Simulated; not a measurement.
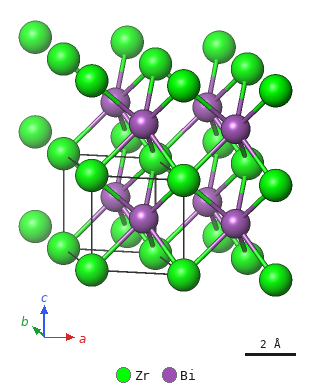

A crystal of ZrBi (built on the WC type), before the relaxation. A ball-and-stick model of the cell of the calculation, repeated 2 × 2 × 2 with one cell outlined, seen slightly off an axis.

Case: volume × 0.980.

The calculation used an electronic-structure code, DFT PBEsol, scalar-relativistic, plane waves, PAW.

Input file:
```yaml
crystal:
  lattice:
    - [3.8171581262, 0.0, 0.0]
    - [-1.9085790631, 3.3057559076, 0.0]
    - [0.0, 0.0, 3.9524463426]
  atoms:
    - { symbol: Zr, position: [0.0, 0.0, 0.0] }
    - { symbol: Bi, position: [0.6666666667, 0.3333333333, 0.5] }
basis:
  ecutwfc: 420
  ecutrho_ratio: 4
kpoints:
  mp_grid: { grid: [10, 10, 8] }
hamiltonian:
  xc: pbesol
scf:
  occupations: { method: gaussian, width: 0.05 }
output:
  forces: true
  stress: true
  eigenvalues: true
relax:
  f_tol: 0.01
  max_steps: 40
  cell: { stress_tol: 0.1, fix: [volume] }
```

Predict the outcome.

Answer. No atom moves by more than 0.005 Å relative to the cell. The drawn cell changes at constant volume: a = b 3.817 → 3.802 Å (−0.4 %), c 3.952 → 3.985 Å (+0.8 %). Some distances before and after: Zr1–Bi2 2.960 → 2.964 Å. The space group stays P-6m2 (No. 187). After 1 accepted move (2 points after the start) the energy has fallen by 0.8 meV per cell of the calculation. All forces vanish by symmetry, so only the cell relaxes. Pressure: 1.94 GPa at the start and 1.65 GPa at the end. The SCF was repeated once at an unchanged geometry on a basis and grid sized afresh for the cell, which shifted the energy by less than 0.05 meV per cell of the calculation at most. The run took of the order of 40 core-seconds on a shared host.

Step by step:

```json
{"step": "0", "E − E(0), meV/atom": "0.00", "pressure, GPa": "1.94", "note": ""}
{"step": "1", "E − E(0), meV/atom": "-0.40", "pressure, GPa": "1.65", "note": ""}
{"step": "2", "E − E(0), meV/atom": "-0.40", "pressure, GPa": "1.65", "note": "same geometry, new basis"}
```

Final geometry:

```
CELL_PARAMETERS angstrom
3.80168 0.00000 0.00000
-1.90084 3.29235 0.00000
0.00000 0.00000 3.98469
ATOMIC_POSITIONS crystal
Zr 0.00000 0.00000 0.00000
Bi 0.66667 0.33333 0.50000
```
